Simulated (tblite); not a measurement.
# GFN1-xTB run of BSiH2SeF (SMILES FB1[SiH2][Se]1)

Aim: the vertical ionisation energy of BSiH2SeF at GFN1-xTB, from 2 runs. Input form: a Python script.

The calculation is run with tblite 0.8.0.

**1. The system as given**

The species is BSiH2SeF (6 atoms), meant as a singlet with charge 0. As SMILES, `FB1[SiH2][Se]1`. Geometry: a GFN2-xTB relaxation, a rough one for these elements and not checked as a minimum.

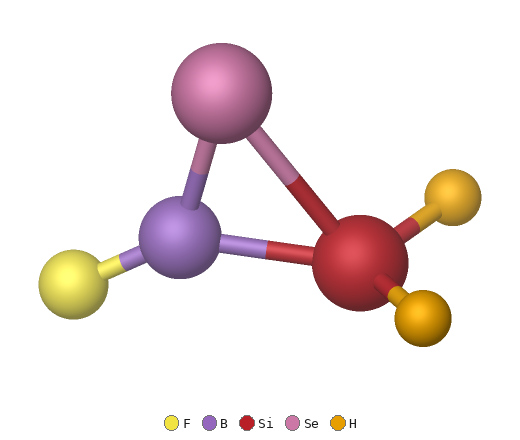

Viewed from a chosen angle; fluorine yellow, boron purple, silicon red, selenium pink, hydrogen amber.

**2. Energy and gradient at GFN1-xTB**

Input file geom.xyz:

```xyz
6

F      0.312500    -2.316400     0.515010
B     -0.070020    -1.114510     0.140420
Si     0.432740     0.734550     0.083020
Se    -1.612230    -0.429310    -0.684680
H      0.962540     1.399400    -1.104170
H     -0.025520     1.726270     1.050400
```

Input file job.py:

```python
import json
import numpy as np
from tblite.interface import Calculator
from tblite.interface import symbols_to_numbers

symbols = list(map(str, np.loadtxt("geom.xyz", skiprows=2, usecols=0, dtype=str, ndmin=1)))
numbers = np.array(symbols_to_numbers(symbols))
positions = np.loadtxt("geom.xyz", skiprows=2, usecols=(1, 2, 3), ndmin=2) / 0.529177210903

calculator = Calculator("GFN1-xTB", numbers, positions, charge=0, uhf=0)
calculator.set("verbosity", 0)
calculator.set("accuracy", 0.1)
calculator.add("spin-polarization", 1.0)
result = calculator.singlepoint()

print(f"Energy: {result.get('energy'):.8f} Eh")
eps = np.atleast_2d(result.get("orbital-energies")) * 27.211386
occ = np.atleast_2d(result.get("orbital-occupations"))
filled = occ.sum(axis=0) if eps.shape[0] == 1 else occ[0]
homo = np.nonzero(filled > 0.5)[0].max()
print(f"HOMO {eps[0, homo]:.4f} eV")
if homo + 1 < eps.shape[1]:
    print(f"LUMO {eps[0, homo + 1]:.4f} eV, gap {eps[0, homo + 1] - eps[0, homo]:.4f} eV")
mu = result.get("dipole") * 2.541746
print(f"Dipole moment: {np.linalg.norm(mu):.4f} D, components " + " ".join(f"{c:.4f}" for c in mu))
q = result.get("charges")
g = result.get("gradient")
print("atom     charge      dE/dx        dE/dy        dE/dz   (Eh/bohr)")
for i, s in enumerate(symbols):
    print(f"{s:<2}{i + 1:<3} {q[i]:9.4f} {g[i, 0]:12.7f} {g[i, 1]:12.7f} {g[i, 2]:12.7f}")
print(f"gradient norm {np.linalg.norm(g):.6f} Eh/bohr")
out = {k: np.asarray(result.get(k)).tolist() for k in ("energy", "gradient", "charges", "dipole", "orbital-energies", "orbital-occupations")}
out.update(symbols=symbols, positions=(positions * 0.529177210903).tolist())
json.dump(out, open("results.json", "w"))
```

On the command line:

```sh
$ python job.py
```

The log of the run:

```text
Energy: -12.86291420 Eh
HOMO -10.4835 eV
LUMO -7.4791 eV, gap 3.0044 eV
Dipole moment: 2.2921 D, components 1.4736 1.7090 0.4021
atom     charge      dE/dx        dE/dy        dE/dz   (Eh/bohr)
F 1     -0.2836   -0.0024062    0.0214418   -0.0045205
B 2      0.3200   -0.0184569   -0.0086353   -0.0070929
Si3      0.1396    0.0287147    0.0039863    0.0129467
Se4     -0.0603   -0.0021190   -0.0182047    0.0017992
H 5     -0.0579   -0.0014953    0.0003992   -0.0047180
H 6     -0.0579   -0.0042373    0.0010127    0.0015855
gradient norm 0.048423 Eh/bohr
```

Wall time 0.31 s (1 thread of Intel Xeon at 2.50GHz (Skylake/Cascade Lake), shared host).

**3. The doublet cation at the same level**

Input file start.xyz:

```xyz
6

F      0.312500    -2.316400     0.515010
B     -0.070020    -1.114510     0.140420
Si     0.432740     0.734550     0.083020
Se    -1.612230    -0.429310    -0.684680
H      0.962540     1.399400    -1.104170
H     -0.025520     1.726270     1.050400
```

Input file run.py:

```python
import json
import numpy as np
from tblite.interface import Calculator
from tblite.interface import symbols_to_numbers

symbols = list(map(str, np.loadtxt("start.xyz", skiprows=2, usecols=0, dtype=str, ndmin=1)))
numbers = np.array(symbols_to_numbers(symbols))
positions = np.loadtxt("start.xyz", skiprows=2, usecols=(1, 2, 3), ndmin=2) / 0.5291772

calculator = Calculator("GFN1-xTB", numbers, positions, charge=1, uhf=1)
calculator.set("accuracy", 0.1)
calculator.add("spin-polarization", 1.0)
sp = calculator.singlepoint()

print(f"Total energy: {sp.get('energy') * 27.211386:.8f} eV")
eps = np.atleast_2d(sp.get("orbital-energies")) * 27.211386
occ = np.atleast_2d(sp.get("orbital-occupations"))
filled = occ.sum(axis=0) if eps.shape[0] == 1 else occ[0]
homo = np.nonzero(filled > 0.5)[0].max()
print("  MO   occupation   energy/eV")
for i in range(max(0, homo - 4), min(eps.shape[1], homo + 5)):
    print(f"{i + 1:4d} {filled[i]:10.4f} {eps[0, i]:12.4f}")
mu = sp.get("dipole") * 2.541746
print(f"dipole: {np.linalg.norm(mu):.4f} D, components " + " ".join(f"{c:.4f}" for c in mu))
q = sp.get("charges")
g = sp.get("gradient")
print("atom     charge      dE/dx        dE/dy        dE/dz   (Eh/bohr)")
for i, s in enumerate(symbols):
    print(f"{s:<2}{i + 1:<3} {q[i]:9.4f} {g[i, 0]:12.7f} {g[i, 1]:12.7f} {g[i, 2]:12.7f}")
print(f"gradient norm {np.linalg.norm(g):.6f} Eh/bohr")
out = {k: np.asarray(sp.get(k)).tolist() for k in ("energy", "gradient", "charges", "dipole", "orbital-energies", "orbital-occupations")}
out.update(symbols=symbols, positions=(positions * 0.529177210903).tolist())
json.dump(out, open("results.json", "w"))
```

On the command line:

```sh
$ python run.py
```

The log of the run:

```text
------------------------------------------------------------
  cycle        total energy    energy error   density error
------------------------------------------------------------
      1     -12.27201173741  -1.2342535E+01   3.4825311E-01
      2     -12.36039422185  -8.8382484E-02   1.9646103E-01
      3     -12.32371778897   3.6676433E-02   1.1537486E-01
      4     -12.34025710672  -1.6539318E-02   8.8042754E-02
      5     -12.36829607096  -2.8038964E-02   9.5022789E-03
      6     -12.36847583167  -1.7976071E-04   6.2750139E-03
      7     -12.36860675838  -1.3092671E-04   1.8523076E-03
      8     -12.36861375134  -6.9929596E-06   1.0453279E-03
      9     -12.36861703013  -3.2787909E-06   2.7937951E-04
     10     -12.36861715557  -1.2543459E-07   9.0366453E-05
     11     -12.36861718017  -2.4602270E-08   5.8436159E-05
     12     -12.36861719012  -9.9523749E-09   1.5230330E-05
     13     -12.36861719078  -6.6280847E-10   3.0945778E-06
     14     -12.36861719081  -2.4718005E-11   6.4416277E-08
------------------------------------------------------------

 total:                                   0.012 sec
Total energy: -336.56721667 eV
  MO   occupation   energy/eV
   7     1.0000     -19.8146
   8     1.0000     -18.7186
   9     1.0000     -18.0883
  10     1.0000     -17.9080
  11     1.0000     -16.7652
  12     0.0000     -13.9894
  13     0.0000     -13.1083
  14     0.0000     -11.2649
  15     0.0000     -10.9182
dipole: 1.7774 D, components 1.3602 1.0547 0.4431
atom     charge      dE/dx        dE/dy        dE/dz   (Eh/bohr)
F 1     -0.1872    0.0000661   -0.0117280    0.0020167
B 2      0.4729    0.0026696    0.0525098   -0.0071554
Si3      0.5178    0.0233339   -0.0336328    0.0163328
Se4      0.1510   -0.0129368   -0.0116169   -0.0041649
H 5      0.0226   -0.0069834    0.0024881   -0.0026701
H 6      0.0229   -0.0061494    0.0019797   -0.0043591
gradient norm 0.073090 Eh/bohr
```

Run time: 0.25 s. Hardware: 1 thread of Intel Xeon at 2.50GHz (Skylake/Cascade Lake), shared host.

**4. Results**

At GFN1-xTB:

| quantity | value |
| --- | --- |
| singlet BSiH2SeF: total energy | -12.86291 Eh |
| singlet BSiH2SeF: dipole moment | 2.29 D |
| singlet BSiH2SeF: HOMO energy | -10.48 eV |
| singlet BSiH2SeF: LUMO energy | -7.48 eV |
| singlet BSiH2SeF: HOMO–LUMO gap | 3.00 eV |
| singlet BSiH2SeF: largest force on an atom | 1.633 eV/Å |
| doublet cation: total energy | -12.36862 Eh |
| doublet cation: HOMO energy (α spin) | -16.77 eV |
| doublet cation: LUMO energy (α spin) | -13.99 eV |
| doublet cation: largest force on an atom | 2.729 eV/Å |
| vertical ionisation energy (to the doublet cation) | 13.451 eV |

In words: Removing an electron at fixed nuclei costs 13.45 eV (310 kcal/mol). The largest force (singlet BSiH2SeF) is 1.63 eV/Å: the shape isn't a stationary point for this species at this level. No empirical shift is applied, and without it xTB methods put this difference several eV too high.
